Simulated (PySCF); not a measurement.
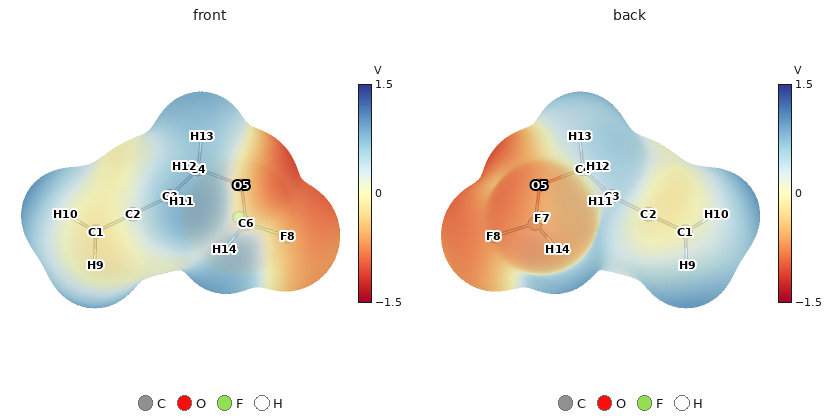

Figure. C5H6F2O. The electrostatic potential painted on the density surface at 0.001 e/bohr³, seen from the front and from behind; the colour scale runs from red (negative) to blue (positive).

Geometry: PBE0-D3(BJ)/def2-SVP.

Method: wB97X-D/def2-SVPD, SCF density, gas phase in PySCF 2.14.0.

```xyz
14

C     2.6363   -0.8464   -0.0414
C     1.6475    0.0019   -0.1412
C     0.6573    0.8568   -0.2255
C    -0.4951    0.9053    0.7389
O    -1.7479    0.7864    0.0864
C    -2.0137   -0.4300   -0.4430
F    -2.2188   -1.3424    0.5364
F    -3.1416   -0.3185   -1.1425
H     2.6052   -1.8170   -0.5473
H     3.5271   -0.6107    0.5504
H     0.6528    1.5964   -1.0368
H    -0.3867    0.1322    1.5166
H    -0.5311    1.8857    1.2354
H    -1.2056   -0.8151   -1.0930
```

Q: Describe the electrostatic potential map.

A: The most negative region (about −1.0 V) lies over O5, the most positive (about +1.0 V) over H9 and H10. O5 is a likely acceptor of a hydrogen bond.

Q: What dipole moment does the calculation give?

A: Its dipole moment is 3.30 D.

The TDDFT wB97X-D/def2-SVPD run behind this (14 atoms in its input) took 60 s (wall time) on one thread of Arm Neoverse V1, with a peak memory of 0.94 GiB. The host was shared with other jobs.
